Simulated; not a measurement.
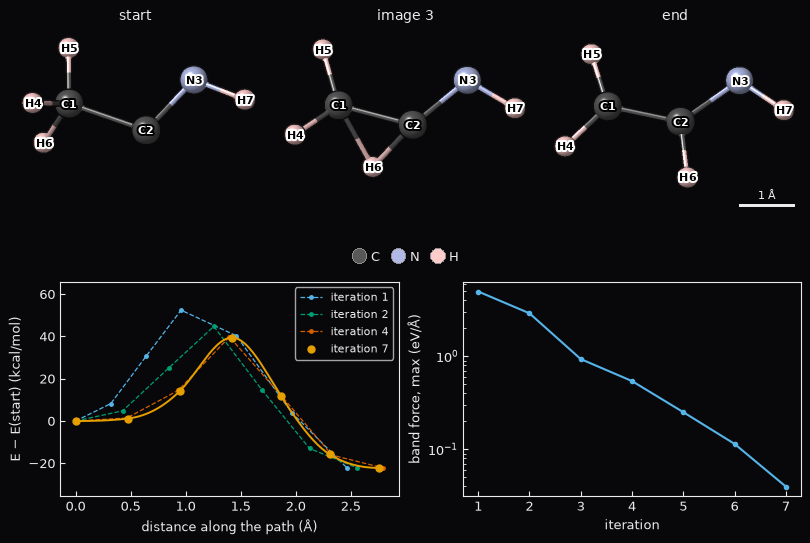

A search for the minimum-energy path of C₂H₄N (charge −1) by the nudged elastic band. Images are numbered from 0 (start) to 6 (end). The plot follows the band through its iterations. Style: ball-and-stick. Shown at a tilt.

Computed with UKS B3LYP-D4/def2-SVP. Settings: 5 movable images; climbing image; force threshold 0.05 eV/Å; iteration limit 60; starting path through a guess of the saddle point.

**How did the profile develop, and is the result final?**

The result is final at these settings. The band converged in 7 iterations. The largest component of the band force went from 5 to 0.04 eV/Å. The climbing image converged on the top of the path. Its vibrational analysis gives one imaginary mode (1620i cm⁻¹), as a transition state must have. The first iteration put the highest image at 52.5 kcal/mol. The highest point, image 3, lies 39.5 kcal/mol above the start and 61.7 kcal/mol above the end; the end is at −22.2 kcal/mol relative to the start.

Limits of the set-up: the basis has no diffuse functions, which an anion needs.

Wall time of the runs: B3LYP-D4/def2-SVP vibrational analysis, 59 s; B3LYP-D4/def2-SVP path search (7 atoms), 92 s. They ran on one thread of Arm Neoverse V1. The times give a sense of scale, and aren't a controlled comparison. The hosts were shared, so the times are rough. The program was a development build.
